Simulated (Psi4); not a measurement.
**Run report: CH$_{3}$S (charge −1), single-point calculation**

The run: single-point calculation of CH$_{3}$S, charge −1, SMILES C[S-]. Method and program: SCS(N)-MP2/3ZaPa-NR, RHF (Psi4 1.11).

The geometry comes from this level: GFN2-xTB.

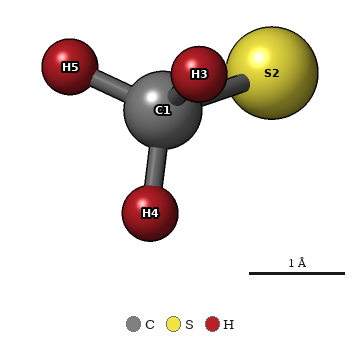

**Figure 1.** The structure as given in the input (ball-and-stick view, seen at a tilt; atoms are numbered from 1 in the order of the input). Bond lengths as drawn: C–H 1.10 Å and C–S 1.81 Å.

## Input (input.in)
```
memory 1.6 GB

molecule system {
  -1 1
  C     -0.112660     0.025830     0.060890
  S      1.442490    -0.332230    -0.782910
  H     -0.264190    -0.667200     0.897190
  H     -0.956990    -0.075470    -0.630950
  H     -0.108640     1.049080     0.455770
}

set globals {
  basis 3ZaPa-NR
  freeze_core true
}

result, w = energy('scs(n)-mp2', return_wfn=True)
print_variables()
```

Machine: 1 thread of Intel Xeon (Sapphire Rapids), 64 GiB of memory available, shared host.

Command:
```bash
psi4 -i input.in -o input.out -n 1
```

## Output
```
Psi4 1.11 release

   => Loading Basis Set <=

    Name: 3ZAPA-NR
    Role: ORBITAL
    Keyword: BASIS

         ---------------------------------------------------------
                                   SCF
                              RHF Reference
                        1 Threads,   1525 MiB Core
         ---------------------------------------------------------

  ==> Geometry <==

    Molecular point group: c1
    Full point group: C1

    Geometry (in Angstrom), charge = -1, multiplicity = 1:

       Center              X                  Y                   Z               Mass
    ------------   -----------------  -----------------  -----------------  -----------------
         C           -1.036731545280     0.238686628593     0.562488903770    12.000000000000
         S            0.518418454720    -0.119373371407    -0.281311096230    31.972071174400
         H           -1.188261545280    -0.454343371407     1.398788903770     1.007825032230
         H           -1.881061545280     0.137386628593    -0.129351096230     1.007825032230
         H           -1.032711545280     1.261936628593     0.957368903770     1.007825032230

  Running in c1 symmetry.

  Rotational constants: A =      5.28476  B =      0.44165  C =      0.44164 [cm^-1]
  Rotational constants: A = 158433.22479  B =  13240.24138  C =  13240.09286 [MHz]
  Nuclear repulsion =   48.224387906785402

  Charge       = -1
  Multiplicity = 1
  Electrons    = 26
  Nalpha       = 13
  Nbeta        = 13

  ==> Algorithm <==

  SCF Algorithm Type is PK.
  DIIS enabled.
  MOM disabled.
  Fractional occupation disabled.
  Guess Type is SAD.
  Energy threshold   = 1.00e-08
  Density threshold  = 1.00e-08
  Integral threshold = 1.00e-12

  ==> Primary Basis <==

  Basis Set: 3ZAPA-NR
    Blend: 3ZAPA-NR
    Number of shells: 53
    Number of basis functions: 141
    Number of Cartesian functions: 157
    Spherical Harmonics?: true
    Max angular momentum: 3

  ==> Integral Setup <==

  Using in-core PK algorithm.
   Calculation information:
      Number of atoms:                   5
      Number of AO shells:              53
      Number of primitives:            119
      Number of atomic orbitals:       157
      Number of basis functions:       141

      Integral cutoff                 1.00e-12
      Number of threads:                 1

  Performing in-core PK
  Using 100230132 doubles for integral storage.
  We computed 1020045 shell quartets total.
  Whereas there are 1024596 unique shell quartets.

  ==> DiskJK: Disk-Based J/K Matrices <==

    J tasked:                  Yes
    K tasked:                  Yes
    wK tasked:                  No
    Memory [MiB]:             1144
    Schwarz Cutoff:          1E-12

  Minimum eigenvalue in the overlap matrix is 1.8185474320E-04.
  Reciprocal condition number of the overlap matrix is 1.6184918618E-05.
    Using symmetric orthogonalization.

  ==> Pre-Iterations <==

  SCF Guess: Superposition of Atomic Densities via on-the-fly atomic UHF (no occupation information).

   -------------------------
    Irrep   Nso     Nmo
   -------------------------
     A        141     141
   -------------------------
    Total     141     141
   -------------------------

  ==> Iterations <==

                        Total Energy        Delta E     RMS |[F,P]|

   @RHF iter SAD:  -436.48758881190679   -4.36488e+02   0.00000e+00
   @RHF iter   1:  -437.06106732391834   -5.73479e-01   2.92655e-03 ADIIS/DIIS
   @RHF iter   2:  -437.15479753406640   -9.37302e-02   1.48916e-03 ADIIS/DIIS
   @RHF iter   3:  -437.17708581961170   -2.22883e-02   2.27120e-04 ADIIS/DIIS
   @RHF iter   4:  -437.17815455326490   -1.06873e-03   8.13905e-05 DIIS
   @RHF iter   5:  -437.17830124808029   -1.46695e-04   2.02597e-05 DIIS
   @RHF iter   6:  -437.17831162176145   -1.03737e-05   5.86989e-06 DIIS
   @RHF iter   7:  -437.17831283370612   -1.21194e-06   1.92515e-06 DIIS
   @RHF iter   8:  -437.17831296794736   -1.34241e-07   3.96695e-07 DIIS
   @RHF iter   9:  -437.17831297438431   -6.43695e-09   7.38786e-08 DIIS
   @RHF iter  10:  -437.17831297457377   -1.89459e-10   1.41973e-08 DIIS
   @RHF iter  11:  -437.17831297458434   -1.05729e-11   3.65246e-09 DIIS
  Energy and wave function converged.

  ==> Post-Iterations <==

    Orbital Energies [Eh]
    ---------------------

    Doubly Occupied:

       1A    -91.654353     2A    -11.044187     3A     -8.657024
       4A     -6.339228     5A     -6.337296     6A     -6.337296
       7A     -0.784620     8A     -0.573779     9A     -0.373130
      10A     -0.372900    11A     -0.233807    12A     -0.080950
      13A     -0.080937

    Virtual:

      14A      0.145244    15A      0.151630    16A      0.151646
      17A      0.206694    18A      0.251827    19A      0.269796
      20A      0.269800    21A      0.300333    22A      0.300344
      23A      0.304114    24A      0.390676    25A      0.390706
      26A      0.404593    27A      0.448496    28A      0.459756
      29A      0.459785    30A      0.504497    31A      0.510694
      32A      0.510694    33A      0.527157    34A      0.553950
      35A      0.553954    36A      0.575581    37A      0.617716
      38A      0.617720    39A      0.626757    40A      0.659945
      41A      0.660000    42A      0.667477    43A      0.696298
      44A      0.696310    45A      0.702266    46A      0.761399
      47A      0.761411    48A      0.879783    49A      0.879948
      50A      0.980238    51A      0.993503    52A      0.993510
      53A      1.032895    54A      1.046520    55A      1.046559
      56A      1.158027    57A      1.158079    58A      1.168119
      59A      1.238331    60A      1.238360    61A      1.264379
      62A      1.361892    63A      1.428480    64A      1.428540
      65A      1.506698    66A      1.602155    67A      1.626550
      68A      1.626696    69A      1.710339    70A      1.710409
      71A      1.790308    72A      1.919996    73A      1.920037
      74A      2.021781    75A      2.077359    76A      2.077516
      77A      2.163550    78A      2.193442    79A      2.193444
      80A      2.269642    81A      2.269729    82A      2.282844
      83A      2.318291    84A      2.348933    85A      2.459765
      86A      2.459873    87A      2.692475    88A      2.692623
      89A      2.896782    90A      2.989365    91A      2.989707
      92A      3.043728    93A      3.195355    94A      3.195418
      95A      3.286808    96A      3.464256    97A      3.504116
      98A      3.662069    99A      3.662088   100A      3.683328
     101A      3.683358   102A      3.892946   103A      3.893044
     104A      3.939201   105A      3.939469   106A      3.968344
     107A      4.184336   108A      4.250705   109A      4.250747
     110A      4.298703   111A      4.466097   112A      4.466141
     113A      4.519779   114A      4.519907   115A      4.557978
     116A      4.661548   117A      4.988614   118A      5.100212
     119A      5.100347   120A      5.154444   121A      5.154717
     122A      5.317672   123A      5.493086   124A      5.510561
     125A      5.511602   126A      5.542823   127A      5.781296
     128A      5.801501   129A      5.802359   130A      5.868542
     131A      6.015654   132A      6.015818   133A      6.122963
     134A      7.025199   135A      7.025523   136A      7.308439
     137A      7.308440   138A      7.400735   139A      7.400797
     140A      7.670737   141A     12.978518

    Final Occupation by Irrep:
              A
    DOCC [    13 ]
    NA   [    13 ]
    NB   [    13 ]

  @RHF Final Energy:  -437.17831297458434

   => Energetics <=

    Nuclear Repulsion Energy =             48.2243879067854024
    One-Electron Energy =                -705.0663906780422394
    Two-Electron Energy =                 219.6636897966724575
    Total Energy =                       -437.1783129745844008

Computation Completed

Properties will be evaluated at   0.000000,   0.000000,   0.000000 [a0]

Properties computed using the SCF density matrix

 Multipole Moments:

 ------------------------------------------------------------------------------------
     Multipole            Electronic (a.u.)      Nuclear  (a.u.)        Total (a.u.)
 ------------------------------------------------------------------------------------

 L = 1.  Multiply by 2.5417464519 to convert [e a0] to [Debye]
 Dipole X            :          2.7901270           -3.8318518           -1.0417247
 Dipole Y            :         -0.6429521            0.8827397            0.2397876
 Dipole Z            :         -1.5150044            2.0801398            0.5651354
 Magnitude           :                                                    1.2091594

 ------------------------------------------------------------------------------------

	total time  =          7 seconds =       0.12 minutes
 MINTS: Wrapper to libmints.

   Calculation information:
      Number of threads:                 1
      Number of atoms:                   5
      Number of AO shells:              53
      Number of SO shells:              53
      Number of primitives:            119
      Number of atomic orbitals:       157
      Number of basis functions:       141

      Number of irreps:                  1
      Integral cutoff                 1.00e-12
      Number of functions per irrep: [ 141 ]

 OEINTS: Overlap, kinetic, potential, dipole, and quadrupole integrals
         stored in file 35.

      Computing two-electron integrals...done
      Computed 48943444 non-zero two-electron integrals.
        Stored in file 33.

  Module OCC Options:
  ----------------------------------------------------------------------------
  ACTIVE                        => (empty)
  BASIS_RELATIVISTIC            => (empty)
  BENCH                         => (empty)
  CACHELEVEL                    => (empty)
  CCL_ENERGY                    => (empty)
  CC_MAXITER                    => (empty)
  CC_TYPE                       => (empty)
  CEPA_OS_SCALE                 => (empty)
  CEPA_SOS_SCALE                => (empty)
  CEPA_SS_SCALE                 => (empty)
  CEPA_TYPE                     => (empty)
  CI_TYPE                       => (empty)
  CUBEPROP_BASIS_FUNCTIONS      => (empty)
  CUBEPROP_FILEPATH             => (empty)
  CUBEPROP_ISOCONTOUR_THRESHOLD => (empty)
  CUBEPROP_ORBITALS             => (empty)
  CUBEPROP_TASKS                => (empty)
  CUBIC_BASIS_TOLERANCE         => (empty)
  CUBIC_BLOCK_MAX_POINTS        => (empty)
  CUBIC_GRID_OVERAGE            => (empty)
  CUBIC_GRID_SPACING            => (empty)
  CUTOFF                        => (empty)
  DDX                           => (empty)
  DEBUG                         => (empty)
  DERTYPE                       => (empty)
  DF_BASIS_CC                   => (empty)
  DIE_IF_NOT_CONVERGED          => (empty)
  DIIS_MAX_VECS                 => (empty)
  DIIS_MIN_VECS                 => (empty)
  DKH_ORDER                     => (empty)
  DOCC                          => (empty)
  DO_DIIS                       => (empty)
  DO_LEVEL_SHIFT                => (empty)
  DO_SCS                        => (empty)
  DO_SOS                        => (empty)
  E3_SCALE                      => (empty)
  EA_POLES                      => (empty)
  EKT_EA                        => (empty)
  EKT_IP                        => (empty)
  EP_EA_POLES                   => (empty)
  EP_IP_POLES                   => (empty)
  EP_MAXITER                    => (empty)
  EXTERNAL_POTENTIAL_SYMMETRY   => (empty)
  E_CONVERGENCE                 => 1e-06           !
  FREEZE_CORE                   => TRUE            !
  FREEZE_CORE_POLICY            => (empty)
  FROZEN_DOCC                   => (empty)
  FROZEN_UOCC                   => (empty)
  INTEGRAL_PACKAGE              => (empty)
  IP_POLES                      => (empty)
  LEVEL_SHIFT                   => (empty)
  LITERAL_CFOUR                 => (empty)
  LS_THC_BASIS_TOLERANCE        => (empty)
  LS_THC_DF                     => (empty)
  LS_THC_PRUNING_SCHEME         => (empty)
  LS_THC_RADIAL_POINTS          => (empty)
  LS_THC_SPHERICAL_POINTS       => (empty)
  LS_THC_S_EPSILON              => (empty)
  LS_THC_WEIGHTS_TOLERANCE      => (empty)
  MAT_NUM_COLUMN_PRINT          => (empty)
  MAX_MOGRAD_CONVERGENCE        => (empty)
  MAX_RADIAL_MOMENT             => (empty)
  MBIS_D_CONVERGENCE            => (empty)
  MBIS_MAXITER                  => (empty)
  MBIS_PRUNING_SCHEME           => (empty)
  MBIS_RADIAL_POINTS            => (empty)
  MBIS_SPHERICAL_POINTS         => (empty)
  MOGRAD_DAMPING                => (empty)
  MOLDEN_WITH_VIRTUAL           => (empty)
  MO_MAXITER                    => (empty)
  MO_READ                       => (empty)
  MO_STEP_MAX                   => (empty)
  MO_WRITE                      => (empty)
  MP2_OS_SCALE                  => (empty)
  MP2_SOS_SCALE                 => (empty)
  MP2_SOS_SCALE2                => (empty)
  MP2_SS_SCALE                  => (empty)
  MP2_TYPE                      => (empty)
  MP_TYPE                       => (empty)
  NAT_ORBS                      => (empty)
  NUM_FROZEN_DOCC               => (empty)
  NUM_FROZEN_UOCC               => (empty)
  NUM_GPUS                      => (empty)
  OCC_ORBS_PRINT                => (empty)
  OEPROP                        => (empty)
  OPT_METHOD                    => (empty)
  ORBITAL_OPTIMIZER_PACKAGE     => (empty)
  ORB_OPT                       => FALSE           !
  ORB_RESP_SOLVER               => (empty)
  ORTH_TYPE                     => (empty)
  OS_SCALE                      => (empty)
  PARENT_SYMMETRY               => (empty)
  PCG_BETA_TYPE                 => (empty)
  PCG_CONVERGENCE               => (empty)
  PCG_MAXITER                   => (empty)
  PCM                           => (empty)
  PE                            => (empty)
  PRINT                         => (empty)
  PRINT_NOONS                   => (empty)
  PROPERTIES                    => (empty)
  PROPERTIES_ORIGIN             => (empty)
  PUREAM                        => (empty)
  QC_MODULE                     => (empty)
  RAS1                          => (empty)
  RAS2                          => (empty)
  RAS3                          => (empty)
  RAS4                          => (empty)
  RELATIVISTIC                  => (empty)
  RELAXED                       => (empty)
  REMP_A                        => (empty)
  RESTRICTED_DOCC               => (empty)
  RESTRICTED_UOCC               => (empty)
  RMS_MOGRAD_CONVERGENCE        => (empty)
  R_CONVERGENCE                 => (empty)
  SCF_TYPE                      => (empty)
  SCREENING                     => (empty)
  SCS_TYPE                      => (empty)
  SOCC                          => (empty)
  SOS_TYPE                      => (empty)
  SPIN_SCALE_TYPE               => SCSN            !
  SS_SCALE                      => (empty)
  SYMMETRIZE                    => (empty)
  TPDM_ABCD_TYPE                => (empty)
  WFN                           => (empty)
  WFN_TYPE                      => OMP2            !
  WRITER_FILE_LABEL             => (empty)
  ZORA_BASIS_TOLERANCE          => (empty)
  ZORA_NR_DEBUG                 => (empty)
  ZORA_PRUNING_SCHEME           => (empty)
  ZORA_RADIAL_POINTS            => (empty)
  ZORA_SPHERICAL_POINTS         => (empty)

 ==============================================================================
 ==============================================================================
 ==============================================================================

                             MP2

 ==============================================================================
 ==============================================================================
 ==============================================================================

	MO spaces per irreps...

	IRREP   FC    OCC   VIR  FV
	==============================
	   A     6     7   128    0
	==============================

	Memory is   1600 MB
	Cost of iabc is    208 MB
	Cost of abcd is   2048 MB
	Switching to the incore algorithm for iabc..
	Switching to the out of core algorithm for abcd..

	Computing MP2 energy using SCF MOs (Canonical MP2)...
	==============================================================================
	Nuclear Repulsion Energy (a.u.)    :    48.22438790678540
	SCF Energy (a.u.)                  :  -437.17831297458434
	REF Energy (a.u.)                  :  -437.17831297458434
	Alpha-Alpha Contribution (a.u.)    :    -0.04235533836438
	Alpha-Beta Contribution (a.u.)     :    -0.28893760696590
	Beta-Beta Contribution (a.u.)      :    -0.04235533836438
	Scaled_SS Correlation Energy (a.u.):    -0.02823689224292
	Scaled_OS Correlation Energy (a.u.):    -0.34672512835908
	SCS-MP2 Total Energy (a.u.)        :  -437.55327499518637
	SOS-MP2 Total Energy (a.u.)        :  -437.52503810294343
	SCSN-MP2 Total Energy (a.u.)       :  -437.32740376562691
	SCS-MP2-VDW Total Energy (a.u.)    :  -437.59050844986507
	SOS-PI-MP2 Total Energy (a.u.)     :  -437.58282562433658
	MP2 Correlation Energy (a.u.)      :    -0.37364828369466
	MP2 Total Energy (a.u.)            :  -437.55196125827899
	==============================================================================

	total time  =          7 seconds =       0.12 minutes

  Variable Map:
  ----------------------------------------------------------------------------
  "CURRENT CORRELATION ENERGY"           =>      -0.149090791043
  "CURRENT ENERGY"                       =>    -437.327403765627
  "CURRENT REFERENCE ENERGY"             =>    -437.178312974584
  "DD SOLVATION ENERGY"                  =>       0.000000000000
  "HF KINETIC ENERGY"                    =>     437.193664558604
  "HF POTENTIAL ENERGY"                  =>    -874.371977533189
  "HF TOTAL ENERGY"                      =>    -437.178312974584
  "HF VIRIAL RATIO"                      =>       1.999964886078
  "MP2 CORRELATION ENERGY"               =>      -0.373648283695
  "MP2 DOUBLES ENERGY"                   =>      -0.373648283695
  "MP2 OPPOSITE-SPIN CORRELATION ENERGY" =>      -0.288937606966
  "MP2 SAME-SPIN CORRELATION ENERGY"     =>      -0.084710676729
  "MP2 SINGLES ENERGY"                   =>       0.000000000000
  "MP2 TOTAL ENERGY"                     =>    -437.551961258279
  "NUCLEAR REPULSION ENERGY"             =>      48.224387906785
  "ONE-ELECTRON ENERGY"                  =>    -705.066390678042
  "PCM POLARIZATION ENERGY"              =>       0.000000000000
  "PE ENERGY"                            =>       0.000000000000
  "SCF ITERATION ENERGY"                 =>    -437.178312974584
  "SCF ITERATIONS"                       =>      11.000000000000
  "SCF TOTAL ENERGY"                     =>    -437.178312974584
  "SCS(N)-MP2 CORRELATION ENERGY"        =>      -0.149090791043
  "SCS(N)-MP2 TOTAL ENERGY"              =>    -437.327403765627
  "SCS-MP2 CORRELATION ENERGY"           =>      -0.374962020602
  "SCS-MP2 TOTAL ENERGY"                 =>    -437.553274995186
  "SCS-MP2-VDW CORRELATION ENERGY"       =>      -0.412195475281
  "SCS-MP2-VDW TOTAL ENERGY"             =>    -437.590508449865
  "SOS-MP2 CORRELATION ENERGY"           =>      -0.346725128359
  "SOS-MP2 TOTAL ENERGY"                 =>    -437.525038102943
  "SOS-PI-MP2 CORRELATION ENERGY"        =>      -0.404512649752
  "SOS-PI-MP2 TOTAL ENERGY"              =>    -437.582825624337
  "TWO-ELECTRON ENERGY"                  =>     219.663689796672

  Array Variable Map:
  ----------------------------------------------------------------------------
  "CURRENT DIPOLE"                       =>      -1.041724726480 ... 0.565135411221 1 by 3
  "SCF DIPOLE"                           =>      -1.041724726480 ... 0.565135411221 1 by 3
  "SCF TOTAL ENERGIES"                   =>    -436.487588811907 ... -437.178312974584 1 by 12

    Psi4 run time: 0:00:18.35
```

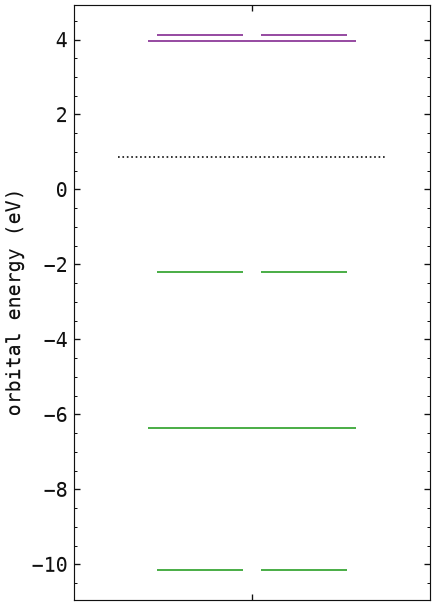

**Figure 2.** Orbital energies near the frontier (SCF reference); the dotted line parts filled from empty levels, and levels within 0.02 eV of each other stand side by side. Highest filled −2.20 eV, lowest empty 3.95 eV, 6.15 eV apart.

## Key numbers

```tsv
quantity	value
outcome	converged
total energy	−437.327404 hartree
SCF energy	−437.178313 hartree
MP2 energy	−437.551961 hartree
correlation energy	−0.149091 hartree
basis functions	141
HOMO of the SCF reference	−2.20 eV
LUMO of the SCF reference	3.95 eV
wall time	20 s
peak memory	1 GiB
```
